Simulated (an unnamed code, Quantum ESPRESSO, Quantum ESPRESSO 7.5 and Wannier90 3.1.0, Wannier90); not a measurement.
## Ballistic channels from Wannier functions: zigzag Mg chain, bond 3.00 Å, width 0.8 Å

Wanted: localised orbitals and the quantum conductance of this wire: zigzag Mg chain, bond 3.00 Å, width 0.8 Å.

Main program and level: Quantum ESPRESSO 7.5 and Wannier90 3.1.0; plane-wave DFT, LDA, GBRV ultrasoft pseudopotentials (cross-check by the unnamed code with PAW datasets).

## 1. The starting structure

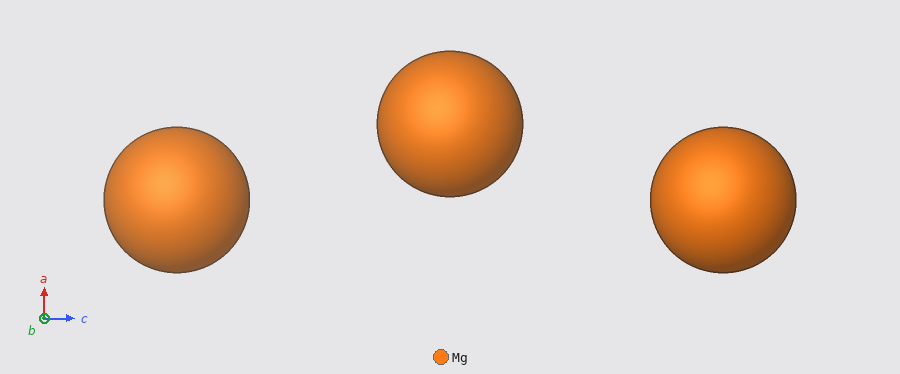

The cell as given, from the side, with the c axis across the page (magnesium orange). Some periodic images of atoms are drawn too.

The cell holds 2 atoms: 2 Mg. Cell: a = 9.000 Å, b = 8.000 Å, c = 5.783 Å, α = 90.0°, β = 90.0°, γ = 90.0°. Vacuum lies along a and b. The structure's axis is c.

## 2. Self-consistent run

scf.in

```
&control
  prefix = 'scf'
  outdir = './out'
  pseudo_dir = './pseudo'
  calculation = 'scf'
  tprnfor = .true.
/
&system
  ibrav = 0
  nat = 2
  ntyp = 1
  ecutwfc = 34
  ecutrho = 170
  occupations = 'smearing'
  smearing = 'mv'
  degauss = 0.005
/
&electrons
  conv_thr = 1e-07
  mixing_beta = 0.4
  electron_maxstep = 120
  mixing_mode = 'local-TF'
/
ATOMIC_SPECIES
  Mg  24.3050  mg_lda_v1.4.uspp.F.UPF
CELL_PARAMETERS angstrom
  9.00000000000000 0.00000000000000 0.00000000000000
  0.00000000000000 8.00000000000000 0.00000000000000
  0.00000000000000 0.00000000000000 5.78273291792038
ATOMIC_POSITIONS crystal
  Mg  -0.044444444400 0.000000000000 0.000000000000
  Mg  0.044444444400 0.000000000000 0.500000000000
K_POINTS automatic
  1 1 12 0 0 0
```

Launch:

```bash
$ OMP_NUM_THREADS=1 mpirun -n 2 pw.x -nk 1 -in scf.in > scf.out
```

The log of the run:

```text
Program PWSCF v.7.5 starts
[citation notice left out]

     Parallel version (MPI & OpenMP), running on       2 processor cores
     Number of MPI processes:                 2
     Threads/MPI process:                     1

     MPI processes distributed on     1 nodes
[...]
Current dimensions of program PWSCF are:
     Max number of different atomic species (ntypx) = 10
     Max number of k-points (npk) =  40000
     Max angular momentum in pseudopotentials (lmaxx) =  4
     Message from routine setup:
     using ibrav=0 with symmetry is DISCOURAGED, use correct ibrav instead

     R & G space division:  proc/nbgrp/npool/nimage =       2
     Subspace diagonalization in iterative solution of the eigenvalue problem:
     a serial algorithm will be used

     Parallelization info
     --------------------
     sticks:   dense  smooth     PW     G-vecs:    dense   smooth      PW
     Min        1744    1393    384                52602    37627    5444
     Max        1745    1394    385                52603    37628    5445
     Sum        3489    2787    769               105205    75255   10889

     Using Slab Decomposition

     bravais-lattice index     =            0
     lattice parameter (alat)  =      17.0075  a.u.
     unit-cell volume          =    2809.7148 (a.u.)^3
     number of atoms/cell      =            2
     number of atomic types    =            1
     number of electrons       =        20.00
     number of Kohn-Sham states=           14
     kinetic-energy cutoff     =      34.0000  Ry
     charge density cutoff     =     170.0000  Ry
     scf convergence threshold =      1.0E-07
     mixing beta               =       0.4000
     number of iterations used =            8  local-TF  mixing
     Exchange-correlation=  SLA  PZ   NOGX NOGC
                           (   1   1   0   0   0   0   0)

     celldm(1)=  17.007535  celldm(2)=   0.000000  celldm(3)=   0.000000
     celldm(4)=   0.000000  celldm(5)=   0.000000  celldm(6)=   0.000000

     crystal axes: (cart. coord. in units of alat)
               a(1) = (   1.000000   0.000000   0.000000 )
               a(2) = (   0.000000   0.888889   0.000000 )
               a(3) = (   0.000000   0.000000   0.642526 )

     reciprocal axes: (cart. coord. in units 2 pi/alat)
               b(1) = (  1.000000  0.000000  0.000000 )
               b(2) = (  0.000000  1.125000  0.000000 )
               b(3) = (  0.000000  0.000000  1.556358 )

     PseudoPot. # 1 for Mg read from file:
     ./pseudo/mg_lda_v1.4.uspp.F.UPF
     Pseudo is Ultrasoft, Zval = 10.0
     Generated by new atomic code, or converted to UPF format
     Using radial grid of  821 points,  7 beta functions with:
                l(1) =   0
                l(2) =   0
                l(3) =   0
                l(4) =   1
                l(5) =   1
                l(6) =   2
                l(7) =   2
     Q(r) pseudized with  8 coefficients,  rinner =    1.200   1.200   1.200
                                                       1.200   1.200

     atomic species   valence    mass     pseudopotential
     Mg               10.00    24.30500     Mg( 1.00)

      8 Sym. Ops., with inversion, found ( 4 have fractional translation)

   Cartesian axes

     site n.     atom                  positions (alat units)
         1        Mg     tau(   1) = (  -0.0444444   0.0000000   0.0000000  )
         2        Mg     tau(   2) = (   0.0444444   0.0000000   0.3212629  )

     number of k points=     7  Marzari-Vanderbilt smearing, width (Ry)=  0.0050
                       cart. coord. in units 2pi/alat
        k(    1) = (   0.0000000   0.0000000   0.0000000), wk =   0.1666667
        k(    2) = (   0.0000000   0.0000000   0.1296965), wk =   0.3333333
        k(    3) = (   0.0000000   0.0000000   0.2593929), wk =   0.3333333
        k(    4) = (   0.0000000   0.0000000   0.3890894), wk =   0.3333333
        k(    5) = (   0.0000000   0.0000000   0.5187858), wk =   0.3333333
        k(    6) = (   0.0000000   0.0000000   0.6484823), wk =   0.3333333
        k(    7) = (   0.0000000   0.0000000  -0.7781788), wk =   0.1666667

     Dense  grid:   105205 G-vectors     FFT dimensions: (  72,  64,  48)

     Smooth grid:    75255 G-vectors     FFT dimensions: (  64,  60,  48)

     Estimated max dynamical RAM per process >     209.68 MB

     Estimated total dynamical RAM >     419.36 MB

     Initial potential from superposition of free atoms

     starting charge      19.3996, renormalised to      20.0000

     negative rho (up, down):  6.654E-06 0.000E+00
     Starting wfcs are   10 randomized atomic wfcs +    4 random wfcs

     total cpu time spent up to now is        1.0 secs

     per-process dynamical memory:    40.3 Mb

     Self-consistent Calculation

     iteration #  1     ecut=    34.00 Ry     beta= 0.40
     Davidson diagonalization with overlap
     ethr =  1.00E-02,  avg # of iterations =  8.0

     negative rho (up, down):  3.996E-03 0.000E+00

     total cpu time spent up to now is        3.8 secs

     total energy              =    -249.99338905 Ry
     estimated scf accuracy    <       0.30408333 Ry

     iteration #  2     ecut=    34.00 Ry     beta= 0.40
[...]
negative rho (up, down):  2.194E-02 0.000E+00

[...]
total energy              =    -249.89209401 Ry
     estimated scf accuracy    <       0.16497152 Ry

     iteration #  3     ecut=    34.00 Ry     beta= 0.40
[...]
negative rho (up, down):  2.104E-02 0.000E+00

[...]
total energy              =    -249.90900112 Ry
     estimated scf accuracy    <       0.01794306 Ry

     iteration #  4     ecut=    34.00 Ry     beta= 0.40
[...]
negative rho (up, down):  1.484E-02 0.000E+00

[...]
total energy              =    -249.90925738 Ry
     estimated scf accuracy    <       0.00148604 Ry

     iteration #  5     ecut=    34.00 Ry     beta= 0.40
[...]
negative rho (up, down):  1.373E-03 0.000E+00

[...]
total energy              =    -249.90904077 Ry
     estimated scf accuracy    <       0.00020500 Ry

     iteration #  6     ecut=    34.00 Ry     beta= 0.40
[...]
negative rho (up, down):  9.912E-05 0.000E+00

[...]
total energy              =    -249.90905812 Ry
     estimated scf accuracy    <       0.00002625 Ry

     iteration #  7     ecut=    34.00 Ry     beta= 0.40
[...]
negative rho (up, down):  2.903E-06 0.000E+00

[...]
total energy              =    -249.90907076 Ry
     estimated scf accuracy    <       0.00000784 Ry

     iteration #  8     ecut=    34.00 Ry     beta= 0.40
[...]
negative rho (up, down):  6.018E-06 0.000E+00

[...]
End of self-consistent calculation

          k = 0.0000 0.0000 0.0000 (  9375 PWs)   bands (ev):

   -78.0613 -78.0589 -45.5216 -45.5187 -45.5078 -45.5074 -45.4587 -45.4281
    -5.4348  -1.8217  -1.4479  -1.3622  -0.3682   0.0665

          k = 0.0000 0.0000 0.1297 (  9413 PWs)   bands (ev):

   -78.0612 -78.0590 -45.5216 -45.5188 -45.5079 -45.5076 -45.4585 -45.4286
    -5.4039  -2.0159  -1.5136  -1.3328  -0.0298   0.0924

          k = 0.0000 0.0000 0.2594 (  9370 PWs)   bands (ev):

   -78.0611 -78.0590 -45.5213 -45.5188 -45.5079 -45.5075 -45.4567 -45.4300
    -5.3113  -2.4931  -1.4682  -1.2446   0.1638   0.6335

          k = 0.0000 0.0000 0.3891 (  9398 PWs)   bands (ev):

   -78.0610 -78.0592 -45.5213 -45.5190 -45.5081 -45.5077 -45.4542 -45.4327
    -5.1573  -3.0117  -1.3335  -1.0977   0.2384   0.8296

          k = 0.0000 0.0000 0.5188 (  9390 PWs)   bands (ev):

   -78.0607 -78.0595 -45.5209 -45.5193 -45.5081 -45.5077 -45.4510 -45.4358
    -4.9425  -3.5015  -1.1352  -0.8925   0.1134   0.4868

          k = 0.0000 0.0000 0.6485 (  9386 PWs)   bands (ev):

   -78.0604 -78.0598 -45.5205 -45.5197 -45.5081 -45.5079 -45.4473 -45.4394
    -4.6679  -3.9447  -0.8796  -0.6296  -0.2245   0.0638

[...]
the Fermi energy is    -1.6311 ev

     WARNING: integrated charge=    20.00103499, expected=    20.00000000

!    total energy              =    -249.90906744 Ry
     estimated scf accuracy    <       0.00000009 Ry
     smearing contrib. (-TS)   =       0.00000422 Ry
     internal energy E=F+TS    =    -249.90907166 Ry

     The total energy is F=E-TS. E is the sum of the following terms:
     one-electron contribution =    -358.05980231 Ry
     hartree contribution      =     168.26763244 Ry
     xc contribution           =     -32.47344419 Ry
     ewald contribution        =     -27.64345760 Ry

     convergence has been achieved in   8 iterations

     Forces acting on atoms (cartesian axes, Ry/au):

     atom    1 type  1   force =     0.00197515    0.00000000    0.00000000
     atom    2 type  1   force =    -0.00197515    0.00000000    0.00000000

     Total force =     0.002793     Total SCF correction =     0.001241
     SCF correction compared to forces is large: reduce conv_thr to get better values

[...]
=------------------------------------------------------------------------------=
   JOB DONE.
=------------------------------------------------------------------------------=
```

Wall time 21 s (2 MPI ranks of Arm Neoverse N1, shared host); peak memory 0.49 GiB.

Numbers from this step:

```
free energy  : -3400.1861 eV
Fermi energy : -1.631 eV
```

The program's own clock; routines nest. Time by routine:

| routine | wall time (s) | calls |
| --- | --- | --- |
| PWSCF | 20.32 | 1 |
| electrons | 18.75 | 1 |
| c_bands | 8.49 | 8 |
| cegterg | 8.05 | 56 |
| h_psi | 6.82 | 280 |
| fftw | 6.4 | 5284 |
| vloc_psi | 6.1 | 280 |
| sum_band | 4.17 | 8 |
| mix_rho | 3.3 | 8 |
| newd | 2.97 | 9 |
| ffts | 1.74 | 878 |
| init_run | 0.92 | 1 |
| calbec | 0.52 | 364 |
| forces | 0.49 | 1 |

The run needed 8 iterations to bring the estimated error under 1e-07 Ry; the largest force on any atom, held or free, is 0.05 eV/Å.

## 3. Full uniform mesh without symmetry

Wannier90 needs the states on a whole uniform mesh, listed point by point, without symmetry.

nscf.in is the input of step 2 with these lines changed:

```diff
@@ -1,7 +1,6 @@
 &control
-  prefix = 'scf'
+  prefix = 'nscf'
   outdir = './out'
   pseudo_dir = './pseudo'
-  calculation = 'scf'
-  tprnfor = .true.
+  calculation = 'nscf'
 /
@@ -16,5 +15,8 @@
   degauss = 0.005
+  nosym = .true.
+  noinv = .true.
+  nbnd = 24
 /
 &electrons
-  conv_thr = 1e-07
+  conv_thr = 1e-09
   mixing_beta = 0.4
@@ -22,2 +24,3 @@
   mixing_mode = 'local-TF'
+  diago_full_acc = .true.
 /
@@ -32,3 +35,9 @@
   Mg  0.044444444400 0.000000000000 0.500000000000
-K_POINTS automatic
-  1 1 12 0 0 0
+K_POINTS crystal
+6
+  0.0000000000 0.0000000000 0.0000000000 0.1666666667
+  0.0000000000 0.0000000000 0.1666666667 0.1666666667
+  0.0000000000 0.0000000000 0.3333333333 0.1666666667
+  0.0000000000 0.0000000000 0.5000000000 0.1666666667
+  0.0000000000 0.0000000000 0.6666666667 0.1666666667
+  0.0000000000 0.0000000000 0.8333333333 0.1666666667
```

Launch:

```bash
$ cp -r out/scf.save out/nscf.save
$ cp out/scf.xml out/nscf.xml
$ OMP_NUM_THREADS=1 mpirun -n 2 pw.x -nk 1 -in nscf.in > nscf.out
```

The log of the run:

```text
[banner, memory and clock lines left out]
Program PWSCF v.7.5 starts
[citation notice left out]

[...]
bravais-lattice index     =            0
     lattice parameter (alat)  =      17.0075  a.u.
     unit-cell volume          =    2809.7148 (a.u.)^3
     number of atoms/cell      =            2
     number of atomic types    =            1
     number of electrons       =        20.00
     number of Kohn-Sham states=           24
     kinetic-energy cutoff     =      34.0000  Ry
     charge density cutoff     =     170.0000  Ry
     Exchange-correlation=  SLA  PZ   NOGX NOGC
                           (   1   1   0   0   0   0   0)

[...]
PseudoPot. # 1 for Mg read from file:
     ./pseudo/mg_lda_v1.4.uspp.F.UPF
     Pseudo is Ultrasoft, Zval = 10.0
     Generated by new atomic code, or converted to UPF format
     Using radial grid of  821 points,  7 beta functions with:
                l(1) =   0
                l(2) =   0
                l(3) =   0
                l(4) =   1
                l(5) =   1
                l(6) =   2
                l(7) =   2
     Q(r) pseudized with  8 coefficients,  rinner =    1.200   1.200   1.200
                                                       1.200   1.200

     atomic species   valence    mass     pseudopotential
     Mg               10.00    24.30500     Mg( 1.00)

     No symmetry found

[...]
number of k points=     6  Marzari-Vanderbilt smearing, width (Ry)=  0.0050
[...]
Dense  grid:   105205 G-vectors     FFT dimensions: (  72,  64,  45)

     Smooth grid:    75255 G-vectors     FFT dimensions: (  64,  60,  45)

     The potential is recalculated from file :
     ./out/nscf.save/charge-density

     negative rho (up, down):  5.930E-06 0.000E+00
     Starting wfcs are   10 randomized atomic wfcs +   14 random wfcs

     Band Structure Calculation
     Davidson diagonalization with overlap

     ethr =  5.00E-12,  avg # of iterations = 55.2

     End of band structure calculation

          k = 0.0000 0.0000 0.0000 (  9375 PWs)   bands (ev):

   -78.0585 -78.0561 -45.5190 -45.5161 -45.5051 -45.5047 -45.4560 -45.4253
    -5.4346  -1.8216  -1.4476  -1.3625  -0.3683   0.0637   0.8877   1.7319
     2.3301   2.6175   2.8759   2.9511   3.0550   3.2267   3.3743   4.4619

          k = 0.0000 0.0000 0.2594 (  9370 PWs)   bands (ev):

   -78.0584 -78.0563 -45.5187 -45.5162 -45.5052 -45.5048 -45.4539 -45.4272
    -5.3110  -2.4928  -1.4683  -1.2449   0.1613   0.6335   0.9443   1.3844
     1.5152   2.3862   2.7352   3.0734   3.2009   3.2899   4.0501   4.1855

[...]
the Fermi energy is    -1.6064 ev
     (compare with:    -1.6311 eV, computed in scf)

[...]
```

Elapsed: 18 s, on 2 MPI ranks; peak memory 0.21 GiB; 35 s of CPU time.

Numbers from this step:

```
Fermi energy : -1.606 eV
```

The program's own clock; routines nest. Time by routine:

| routine | wall time (s) | calls |
| --- | --- | --- |
| PWSCF | 17.25 | 1 |
| electrons | 16.55 | 1 |
| c_bands | 16.55 | 1 |
| cegterg | 15.98 | 19 |
| h_psi | 11.67 | 356 |
| vloc_psi | 10.48 | 356 |
| fftw | 9.4 | 7750 |
| h_psi:calbec | 0.58 | 356 |
| calbec | 0.58 | 356 |
| add_vuspsi | 0.56 | 356 |
| s_psi | 0.55 | 356 |
| init_run | 0.54 | 1 |
| newd | 0.35 | 1 |
| cdiaghg | 0.27 | 337 |

[end of part 1 of 5]

[Logs are printed without paths, hosts, clocks, repeated set-up lines and the standing remarks that a program may print on its own settings, such as how far it seeks lower states.]

[Hosts, paths, dates, database ids (printed as entryN), source tags and the programs' standing remarks are cut or masked in the printed files.]

[Maps of the electrostatic potential energy from the unnamed code leave out the sawtooth potential of an applied field or a dipole correction, so their vacuum need not be flat; planar profiles and work functions include it.]
